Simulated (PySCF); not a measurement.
C$_{6}$H$_{15}$N (SMILES CNCCC(C)C)

```xyz
22

C     2.9777    0.1058    0.7250
N     2.4439   -0.0396   -0.6134
C     1.0677    0.3874   -0.7729
C     0.0224   -0.4641   -0.0356
C    -1.4204   -0.1107   -0.4087
C    -1.7997    1.2899    0.0664
C    -2.3810   -1.1379    0.1891
H     2.4910   -0.5276    1.4802
H     2.8715    1.1472    1.0294
H     4.0386   -0.1412    0.7031
H     2.5398   -1.0043   -0.9177
H     1.0137    1.4258   -0.4374
H     0.8502    0.3653   -1.8457
H     0.2031   -1.5145   -0.2858
H     0.1479   -0.3527    1.0437
H    -1.5115   -0.1446   -1.5007
H    -1.1810    2.0463   -0.4085
H    -1.6788    1.3694    1.1450
H    -2.8386    1.5011   -0.1779
H    -3.4051   -0.9204   -0.1055
H    -2.3274   -1.1192    1.2757
H    -2.1343   -2.1419   -0.1489
```

Geometry: GFN2-xTB.

Theory: PySCF, PBE0/def2-SVPD, SCF density, gas phase.

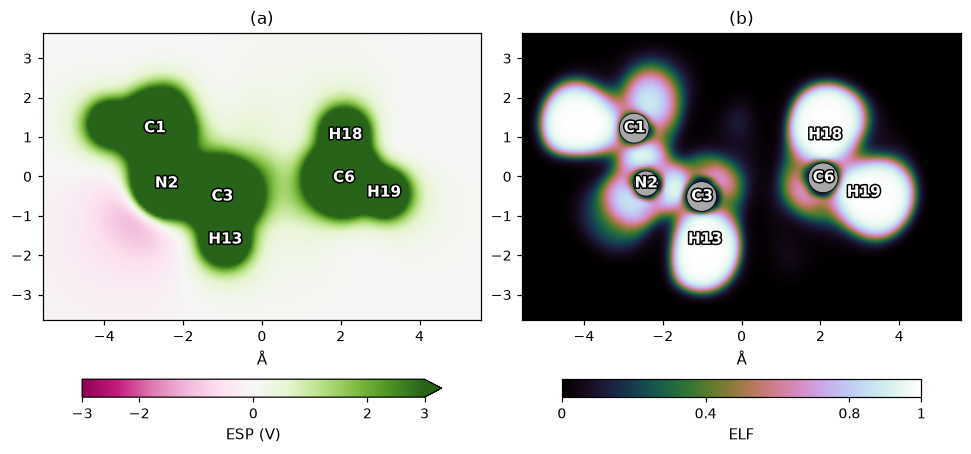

Figure 1. (a) electrostatic potential; (b) ELF on the plane of atoms N2, C3 and H13. Grey discs cover the atomic cores in the ELF map.

### Read the bonding off the picture.

- Atoms in the plane: C, N and H.
- C–N (1.45 Å): the ELF peaks at about 0.95 between the atoms (a shared electron pair).
- C–H (1.09 Å): the ELF climbs to about 1 towards the hydrogen, as it does in any bond to H: a covalent bond by its length.
- In this plane, outside the dense part of the molecule, the potential is most negative (−1.1 V) near N2.

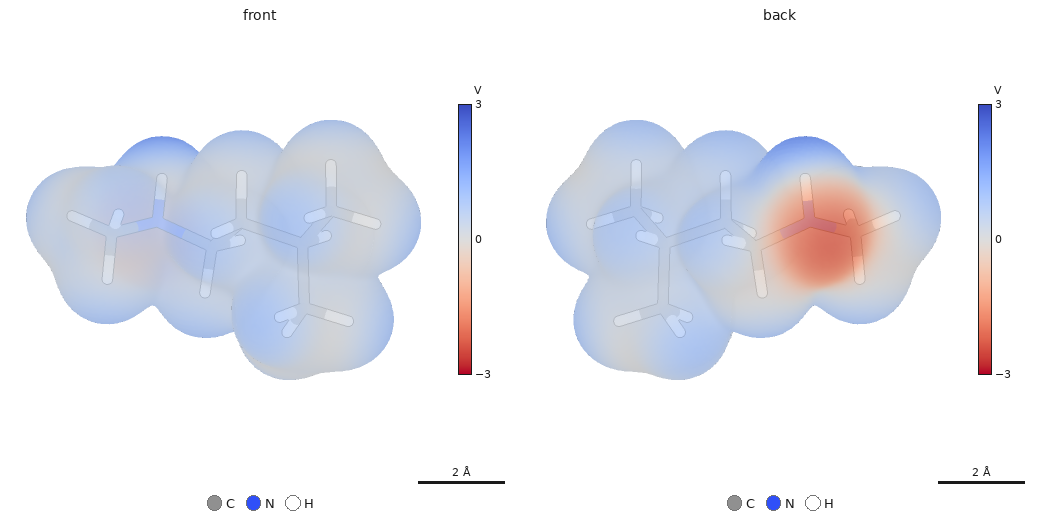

Figure 2. The molecular electrostatic potential painted on the density surface at 0.004 e/bohr³, seen from the front and from behind; the colour scale runs from red (negative) to blue (positive).

### Which sites attract a positive test charge, and which a negative one?

A positive charge is drawn to the negative regions and a negative charge to the positive ones. The most negative region (about −2.1 V) lies over N2, the most positive (about +1.7 V) over H11. N2 is a likely acceptor of a hydrogen bond.

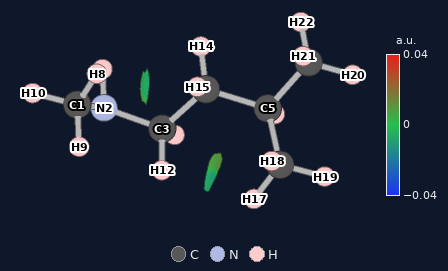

Figure 3. Non-covalent interaction (NCI) plot: the surface where the reduced density gradient is 0.6, for densities under 0.05 a.u., coloured by sign(λ₂)ρ; seen across its widest extent.

### Which non-covalent interactions does the plot reveal?

Between H15 and C4 on one side and H8 and C1 on the other: a weak contact, attractive (blue-green) on one side and crowded (olive to red) on the other; near H17, H12 and C3: mostly steric crowding (olive to red).

Run time: the TDDFT PBE0/def2-SVPD run behind this (22 atoms in its input) took 94 s (wall time) on one thread of Arm Neoverse N1, with a peak memory of 1.1 GiB. The host was shared with other jobs, which can slow a run.
